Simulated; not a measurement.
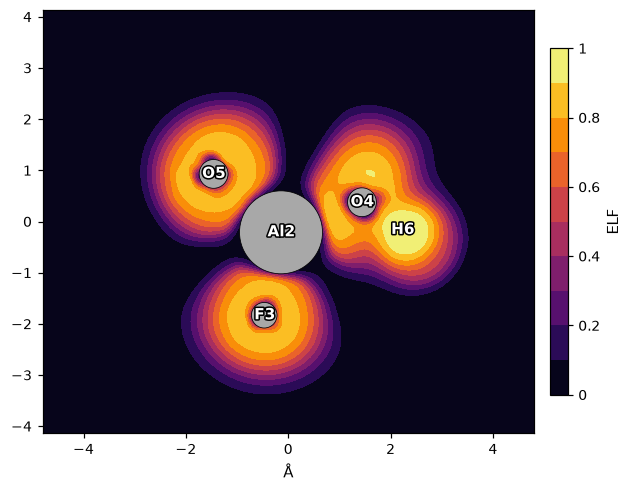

CH3AlFO2 (doublet). ELF on the plane of atoms Al2, O4 and H6. Grey discs cover the atomic cores.

Geometry: r2SCAN-D4/def2-SVP.

The calculation used isolated molecule in a Gaussian basis; Kohn-Sham density functional theory, functional PBE0.

Input file:

```
basis:
  gaussian: {orbitals: def2-TZVPD}
crystal:
  periodic: [false, false, false]
  atoms:
    - {symbol: C, position_ang: [-3.015672, 1.487053, 0.136862]}
    - {symbol: Al, position_ang: [-2.823369, -0.196003, 1.596888]}
    - {symbol: F, position_ang: [-2.335319, -1.630099, 0.918982]}
    - {symbol: O, position_ang: [-2.447608, 0.202686, 3.193589]}
    - {symbol: O, position_ang: [-4.001164, 0.778222, 0.745499]}
    - {symbol: H, position_ang: [-1.877950, -0.307698, 3.774265]}
    - {symbol: H, position_ang: [-2.815225, 2.508676, 0.497684]}
    - {symbol: H, position_ang: [-2.776402, 1.249303, -0.912663]}
hamiltonian: {xc: {name: PBE0}}
magnetization: {spin_polarized: true, initial_magnetization: 1}
output: {forces: true, orbitals: {seedname: orbitals}}
```

Launched as:

```sh
dft run input.yaml --threads 2 --pin off --max-ram 4350MiB --events-out events.jsonl --progress --plain --runs-dir runs
```

Q: Interpret the plot.

A: Atoms in the plane: Al, F, O and H.
Al–F (1.66 Å): the ELF peaks at about 0.85 in the valence shell of F, 0.6 Å from its nucleus, and is about 0.40 at the midpoint.
Al–O (1.69 Å): the ELF peaks at about 0.85 in the valence shell of O, 0.7 Å from its nucleus, and is about 0.40 at the midpoint.
O–H (0.96 Å): the ELF climbs to about 1 towards the hydrogen, as it does in any bond to H: an ordinary covalent bond to hydrogen.
Al–O (1.75 Å): the ELF peaks at about 0.85 in the valence shell of O, 0.6 Å from its nucleus, and is about 0.45 at the midpoint.
The ELF also peaks beside F3, O5 and O4, away from the bonds: non-bonding electrons, paired or unpaired.

Time and hardware: the run behind this (8 atoms in its input) took 6 s on 2 threads of Intel Xeon 6975P-C (Granite Rapids). The host was shared with other jobs. The program was a development build.
